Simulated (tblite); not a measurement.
# Frequency calculation of C8H24S2Si4

The run: frequency calculation of C8H24S2Si4, SMILES C[Si]1(C)S[Si](C)(C)[Si](C)(C)S[Si]1(C)C. Method and program: GFN2-xTB harmonic vibrations, gas phase (tblite 0.8.0).

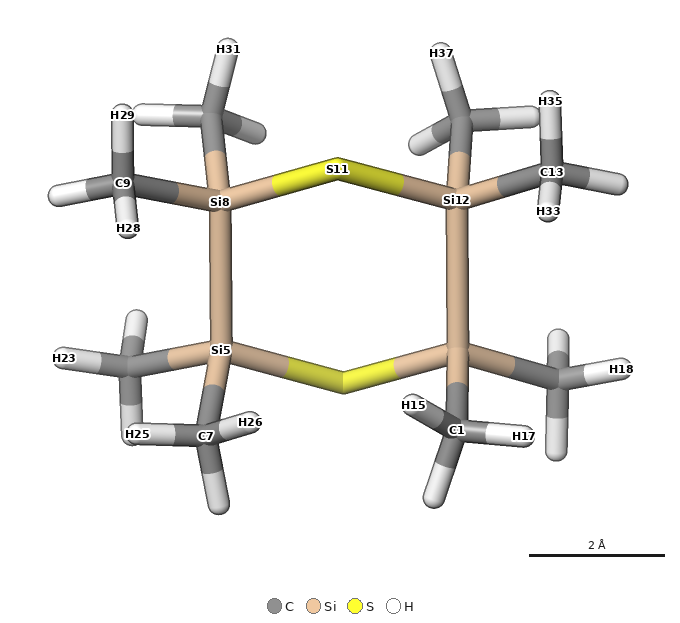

The input geometry (stick view, seen on its broad side; atoms are numbered from 1 in the order of the input). Bond lengths as drawn: C–H 1.09 Å, C–Si 1.90 to 1.91 Å, Si–Si 2.34 Å and S–Si 2.19 Å.

The input
```
{"job": {"kind": "ir", "xc": "GFN2-xTB", "basis": "xTB"}, "charge": 0, "multiplicity": 1}
C     -1.893622    -2.185322    -1.286876
Si    -1.852471    -1.036553     0.239453
C     -3.364048    -1.399931     1.337382
S     -0.179180    -1.610412     1.526153
Si     1.664515    -1.199302     0.424145
C      3.013910    -1.550547     1.721004
C      1.834338    -2.467317    -0.994950
Si     1.801105     1.013497    -0.319728
C      3.261149     1.230112    -1.522387
C      2.004606     2.254690     1.118866
S      0.083322     1.616392    -1.529467
Si    -1.717467     1.222087    -0.350109
C     -3.110114     1.740718    -1.539603
C     -1.735015     2.383127     1.166515
H     -1.218776    -1.832319    -2.061639
H     -1.609162    -3.203565    -1.035900
H     -2.891280    -2.215563    -1.714536
H     -4.289561    -1.172014     0.817524
H     -3.392310    -2.444974     1.630512
H     -3.336869    -0.809594     2.247655
H      2.920469    -2.554531     2.123825
H      2.946349    -0.859387     2.555366
H      4.004340    -1.454013     1.286359
H      1.584099    -3.472563    -0.666146
H      2.853877    -2.484923    -1.368708
H      1.184938    -2.220563    -1.829638
H      4.201513     0.986854    -1.036949
H      3.155898     0.586428    -2.389924
H      3.324552     2.252242    -1.883077
H      3.016759     2.222887     1.511028
H      1.804854     3.273803     0.798926
H      1.329808     2.026897     1.938754
H     -3.077424     1.163385    -2.458141
H     -4.086396     1.596473    -1.086789
H     -3.018431     2.787847    -1.812160
H     -1.119769     1.989637     1.970554
H     -1.364696     3.373805     0.917205
H     -2.744149     2.493163     1.552134
```

The first line tells a small driver script what to run in tblite; the rest is the geometry in Å.

Hardware: 2 CPU threads, shared host.

Command:
```bash
OMP_NUM_THREADS=2 python <driver script> task.json out
```

Output
```
mode    cm-1     km/mol
  1       9.1      0.04
  2      53.4      0.18
  3      57.1      3.59
  4      59.2      0.15
  5      72.6      4.64
  6      91.5      0.00
  7      95.7      0.00
  8      96.9      0.00
  9     104.6      0.16
 10     106.5      0.07
 11     108.4      0.01
 12     110.6      0.17
 13     111.3      0.29
 14     114.7      0.02
 15     126.4      2.69
 16     127.0      1.75
 17     129.2      1.70
 18     133.1      0.90
 19     138.6      0.07
 20     140.2      0.07
 21     147.6      0.01
 22     156.0      6.27
 23     168.1      1.06
 24     173.9      0.02
 25     175.9      0.02
 26     188.8      3.68
 27     191.1      0.23
 28     197.5     68.78
 29     204.8      0.01
 30     230.8     16.53
 31     334.9      0.35
 32     352.9     49.34
 33     405.2      0.22
 34     436.3     80.08
 35     489.9    153.63
 36     497.5     33.49
 37     679.3      0.32
 38     684.2     53.55
 39     692.8     63.46
 40     697.7      0.22
 41     733.9     13.63
 42     737.8      2.41
 43     738.4      3.68
 44     741.9     48.58
 45     779.1      0.21
 46     780.6      2.54
 47     782.3      1.73
 48     782.7      2.84
 49     798.4      0.36
 50     799.7     46.31
 51     803.6      0.76
 52     808.4      0.59
 53     815.9    144.66
 54     823.8     36.92
 55     825.2    419.53
 56     825.8    464.46
 57     836.8      1.70
 58     837.1      2.33
 59     838.1    275.04
 60     844.8      0.09
 61    1359.4      0.39
 62    1360.5      0.06
 63    1364.7      0.25
 64    1366.0     33.38
 65    1366.5     19.86
 66    1367.3     28.21
 67    1367.7     24.86
 68    1368.4     11.42
 69    1470.2      0.06
 70    1470.8      0.96
 71    1472.5      0.01
 72    1473.8      0.37
 73    1475.5      3.78
 74    1476.2      0.07
 75    1478.0      1.52
 76    1478.5      1.34
 77    1479.4      0.55
 78    1480.2      0.07
 79    1481.5      0.00
 80    1482.4      0.31
 81    1482.9      0.14
 82    1484.2      0.44
 83    1489.5      0.40
 84    1490.1      0.01
 85    3028.5      5.67
 86    3029.9      2.86
 87    3031.2      0.63
 88    3032.3     26.54
 89    3032.9     25.89
 90    3034.1     15.04
 91    3035.3      6.02
 92    3035.9      7.48
 93    3037.0      7.19
 94    3037.7      9.66
 95    3038.4      3.49
 96    3039.6      3.36
 97    3039.8     64.62
 98    3040.5     14.81
 99    3040.7     95.07
100    3041.3      7.71
101    3041.9     28.03
102    3042.0      3.35
103    3042.5     33.65
104    3042.6      7.84
105    3045.9     15.92
106    3047.5     12.40
107    3047.9     15.32
108    3048.9     19.10
```

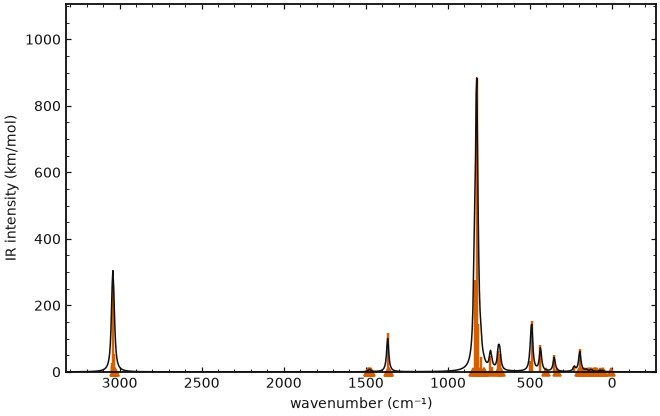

Harmonic infrared spectrum, unscaled: sticks (degenerate modes added up, dark ones marked on the axis) with a Lorentzian envelope of 16 cm⁻¹ full width, scaled to the tallest stick. 108 modes from 9 to 3049 cm⁻¹, none imaginary. The strongest line is at 826 cm⁻¹ (884 km/mol).

Results in brief

- outcome: converged
- total energy: −1165.4432 eV
- zero-point energy: 189.4840 kcal/mol
- wall time: 6.1 s (CPU time 12 s)
- peak memory: 0.19 GiB

Hardware: 2 threads of AMD EPYC 9R45. The machine was shared with other jobs.
